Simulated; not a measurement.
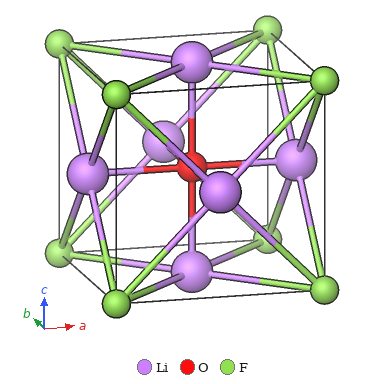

System: Li₃OF, space group Pm-3m (No. 221) (cell built by us, not taken from a database). The picture shows the cell.

Structure:
```xyz
5
Lattice="3.6816 0.0000 0.0000 0.0000 3.6816 0.0000 0.0000 0.0000 3.6816" Properties=species:S:1:pos:R:3 pbc="T T T"
Li    0.0000    1.8408    1.8408
Li    1.8408    0.0000    1.8408
Li    1.8408    1.8408    0.0000
O     1.8408    1.8408    1.8408
F     0.0000    0.0000    0.0000
```

How it was computed, with an electronic-structure code: elastic stress-strain coefficients at zero temperature from small strains of the given cell, Voigt order xx yy zz yz xz xy, Cartesian axes of the cell vectors; plane waves with PAW datasets, Γ-centred k mesh. Level: PBE, no spin polarisation.

```json
{"setting": "wave cutoff", "value": "420 eV"}
{"setting": "k mesh", "value": "6×6×6"}
{"setting": "occupations", "value": "fixed"}
{"setting": "ions", "value": "relaxed"}
{"setting": "strain amplitude", "value": "0.002"}
```

Describe the result: the Young's modulus as a surface whose radius and colour give its value in each direction.

Over all directions E runs from 90 to 120 GPa, a ratio of 1.33. E is 120 GPa along x, y and z alike, and 90 GPa along the body diagonal x + y + z. The Hill averages are K = 59 GPa and G = 42 GPa, Poisson's ratio 0.21; K/G = 1.42.

Stiffness matrix C (GPa), Voigt order:
|  | xx | yy | zz | yz | xz | xy |
| --- | --- | --- | --- | --- | --- | --- |
| xx | 128.0 | 25.0 | 25.0 | 0.0 | 0.0 | 0.0 |
| yy | 25.0 | 128.0 | 25.0 | 0.0 | 0.0 | 0.0 |
| zz | 25.0 | 25.0 | 128.0 | 0.0 | 0.0 | 0.0 |
| yz | 0.0 | 0.0 | 0.0 | 36.2 | 0.0 | 0.0 |
| xz | 0.0 | 0.0 | 0.0 | 0.0 | 36.2 | 0.0 |
| xy | 0.0 | 0.0 | 0.0 | 0.0 | 0.0 | 36.2 |

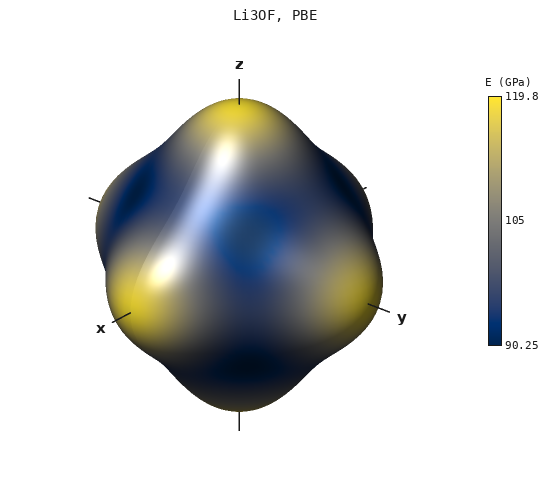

Limits of the calculation: cell is a saddle point at the zone centre.

Run time: the PBE elastic-constant run behind this (5 atoms in its input) took 18 s (wall time) on one thread (processor not recorded). The program was a development build.
